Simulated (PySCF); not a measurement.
# Geometry relaxation, with input and output: GaBr

GaBr, SMILES [Ga][Br], computed with HF/6-31G*, RHF (PySCF 2.14.0).

The geometry comes from this level: GFN2-xTB symmetrised. Figures and captions count atoms from 1; the log counts them from 0 in places.

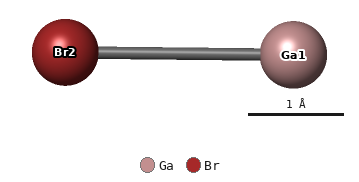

Fig. 1: The starting structure (ball-and-stick view, seen at a tilt; atoms are numbered from 1 in the order of the input). Sticks mark near contacts. Bond lengths as drawn: Br–Ga 2.40 Å.

**Input (calc.py)**
```python
import numpy
from pyscf import gto, scf, symm
from pyscf.hessian import thermo
from pyscf.geomopt.geometric_solver import kernel as optimise

mol = gto.M(
    atom=[
    ('Ga', (0.000000, 0.000000, -1.200975)),
    ('Br', (0.000000, 0.000000, 1.200975)),
],
    verbose=3,
    basis='6-31g*',
    max_memory=1860,
    charge=0,
)

hf = scf.RHF(mol)
hf.conv_tol = 1e-10
converged, mol_eq = optimise(hf, maxsteps=80)
print('converged:', converged)
print(mol_eq.tostring())

hf.reset(mol_eq)
mol = mol_eq
hf.kernel()
etot = hf.e_tot
print(f'total energy: {etot:.8f} hartree')
hess = hf.Hessian().kernel()
modes = thermo.harmonic_analysis(mol, hess)
print('frequencies (1/cm)', numpy.round(modes['freq_wavenumber'], 1))
symm.geom.TOLERANCE = 1e-3  # for the symmetry number
th = thermo.thermo(hf, modes['freq_au'], 298.15, 101325)
thermo.dump_thermo(mol, th)
```

Machine: 1 thread of Arm Neoverse V1, 24 GiB of memory available, shared host.

Launch command:
```bash
OMP_NUM_THREADS=1 python calc.py
```

**Log**
```
#|     Arguments passed to driver run_optimizer():      |#
customengine              <pyscf.geomopt.geometric_solver.PySCFEngine object>
maxiter                   80
----------------------------------------------------------
Custom engine selected.
Bonds will be generated from interatomic distances less than 1.20 times sum of covalent radii
6 internal coordinates being used (instead of 6 Cartesians)
Internal coordinate system (atoms numbered from 1):
Distance 1-2
Translation-X 1-2
Translation-Y 1-2
Translation-Z 1-2
Rotation-A 1-2
Rotation-B 1-2
Rotation-C 1-2
<class 'geometric.internal.Distance'> : 1
<class 'geometric.internal.TranslationX'> : 1
<class 'geometric.internal.TranslationY'> : 1
<class 'geometric.internal.TranslationZ'> : 1
<class 'geometric.internal.RotationA'> : 1
<class 'geometric.internal.RotationB'> : 1
<class 'geometric.internal.RotationC'> : 1
> ===== Optimization Info: ====
> Job type: Energy minimization
> Maximum number of optimization cycles: 80
> Initial / maximum trust radius (Angstrom): 0.100 / 0.300
> Convergence Criteria:
> Will converge when all 5 criteria are reached:
>  |Delta-E| < 1.00e-06
>  RMS-Grad  < 3.00e-04
>  Max-Grad  < 4.50e-04
>  RMS-Disp  < 1.20e-03
>  Max-Disp  < 1.80e-03
> === End Optimization Info ===

Geometry optimization cycle 1
Cartesian coordinates (Angstrom)
 Atom        New coordinates             dX        dY        dZ
  Ga   0.000000   0.000000  -1.200975    0.000000  0.000000  0.000000
  Br   0.000000   0.000000   1.200975    0.000000  0.000000  0.000000

WARN: Mole.unit (angstrom) is changed to Bohr

converged SCF energy = -4495.14492408989
--------------- RHF_Scanner gradients ---------------
         x                y                z
0 Ga    -0.0000000000     0.0000000000     0.0011133821
1 Br     0.0000000000    -0.0000000000    -0.0011133821
----------------------------------------------
cycle 1: E = -4495.14492409  dE = -4495.14  norm(grad) = 0.00157456
Step    0 : Gradient = 1.113e-03/1.113e-03 (rms/max) Energy = -4495.1449240899
Hessian Eigenvalues: 5.00000e-02 5.00000e-02 5.00000e-02 ... 5.00000e-02 5.00000e-02 1.14925e-01

Geometry optimization cycle 2
Cartesian coordinates (Angstrom)
 Atom        New coordinates             dX        dY        dZ
  Ga   0.000000  -0.000000  -1.203538    0.000000 -0.000000 -0.002563
  Br  -0.000000   0.000000   1.203538   -0.000000  0.000000  0.002563
converged SCF energy = -4495.14493047012
--------------- RHF_Scanner gradients ---------------
         x                y                z
0 Ga     0.0000000000     0.0000000000     0.0002067058
1 Br    -0.0000000000    -0.0000000000    -0.0002067058
----------------------------------------------
cycle 2: E = -4495.14493047  dE = -6.38024e-06  norm(grad) = 0.000292326
Step    1 : Displace = 2.563e-03/2.563e-03 (rms/max) Trust = 1.000e-01 (=) Grad = 2.067e-04/2.067e-04 (rms/max) E (change) = -4495.1449304701 (-6.380e-06) Quality = 1.183
Hessian Eigenvalues: 5.00000e-02 5.00000e-02 5.00000e-02 ... 5.00000e-02 5.00000e-02 9.35889e-02

Geometry optimization cycle 3
Cartesian coordinates (Angstrom)
 Atom        New coordinates             dX        dY        dZ
  Ga   0.000000  -0.000000  -1.204123   -0.000000 -0.000000 -0.000584
  Br  -0.000000   0.000000   1.204123    0.000000  0.000000  0.000584
converged SCF energy = -4495.14493070123
--------------- RHF_Scanner gradients ---------------
         x                y                z
0 Ga    -0.0000000000    -0.0000000000     0.0000025855
1 Br     0.0000000000     0.0000000000    -0.0000025855
----------------------------------------------
cycle 3: E = -4495.1449307  dE = -2.31111e-07  norm(grad) = 3.65639e-06
```

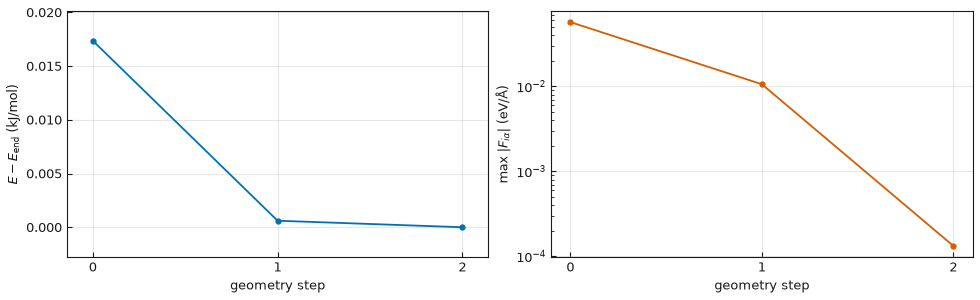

Fig. 2: Progress of the relaxation, step by step (steps are counted from 0). The atoms keep their places after the best rigid fit (all moves are under 0.005 Å). Distances before and after: Ga1–Br2 2.402 → 2.408 Å. The energy falls by 0.02 kJ/mol in 2 geometry steps. Largest force component: 0.057 eV/Å at the start, 0.00013 eV/Å at the end. (Atoms are counted from 1 in the order of the input.)

```
Step    2 : Displace = 5.844e-04/5.844e-04 (rms/max) Trust = 1.414e-01 (+) Grad = 2.585e-06/2.585e-06 (rms/max) E (change) = -4495.1449307012 (-2.311e-07) Quality = 1.012
Hessian Eigenvalues: 5.00000e-02 5.00000e-02 5.00000e-02 ... 5.00000e-02 5.00000e-02 9.35889e-02
Converged! =D

converged: True
Ga          0.00000000       -0.00000000       -1.20412268
Br         -0.00000000        0.00000000        1.20412268
converged SCF energy = -4495.14493070124
total energy: -4495.14493070 hartree
frequencies (1/cm) [255.8]
temperature 298.1500 [K]
pressure 101325.00 [Pa]
Rotational constants [GHz] inf 2.34035 2.34035
Symmetry number 1
Zero-point energy (ZPE) 0.00058 [Eh]   1530.112 [J/mol]
                           tot       elec      trans        rot        vib
Entropy [J/mol/K]       252.143      0.000    171.206     73.866      7.072
Cv [J/mol/K]             28.121      0.000     12.472      8.314      7.334
Cp [J/mol/K]             36.435      0.000     20.786      8.314      7.334
Internal energy [J/mol]                      3718.434   2478.956   2786.055
Internal energy [Eh]   -4495.14151  -4495.14493
Enthalpy [J/mol]                             6197.391   2478.956   2786.055
Enthalpy [Eh]          -4495.14056
Gibbs free energy [J/mol]                  -44847.636 -19544.109    677.650
Gibbs free energy [Eh] -4495.16920
```

**Trajectory as extended XYZ (Å, eV, eV/Å), 3 frames, from step=0 to step=2**
```
2
Properties=species:S:1:pos:R:3:forces:R:3 step=0 energy=-122319.12476
Ga    0.0000    0.0000   -1.2010    0.0000   0.0000  -0.0573
Br    0.0000    0.0000    1.2010    0.0000   0.0000   0.0573
2
Properties=species:S:1:pos:R:3:forces:R:3 step=1 energy=-122319.12493
Ga    0.0000    0.0000   -1.2035    0.0000   0.0000  -0.0106
Br    0.0000    0.0000    1.2035    0.0000   0.0000   0.0106
2
Properties=species:S:1:pos:R:3:forces:R:3 step=2 energy=-122319.12494
Ga    0.0000    0.0000   -1.2041    0.0000   0.0000  -0.0001
Br    0.0000    0.0000    1.2041    0.0000   0.0000   0.0001
```

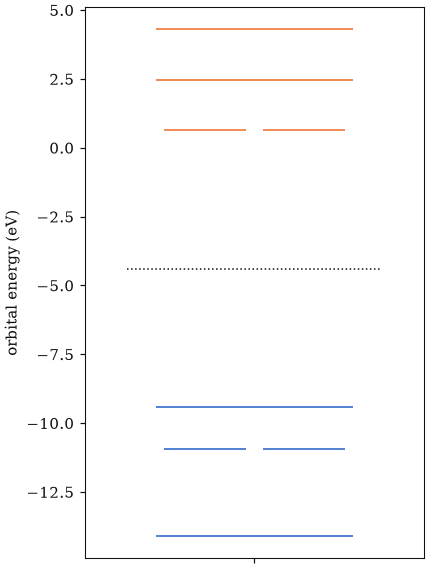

Fig. 3: Orbital energies near the frontier; the dotted line parts filled from empty levels, and levels within 0.02 eV of each other stand side by side. Highest filled −9.43 eV, lowest empty 0.63 eV, 10.06 eV apart.

**Summary**

```csv
quantity,value
outcome,converged
total energy,−4495.144931 hartree
basis functions,64
HOMO,−9.43 eV
LUMO,0.63 eV
zero-point energy,0.000583 hartree
dipole moment,2.97 D
"wavenumbers, lowest and highest",256 cm⁻¹
wall time,79 s
peak memory,0.16 GiB
```
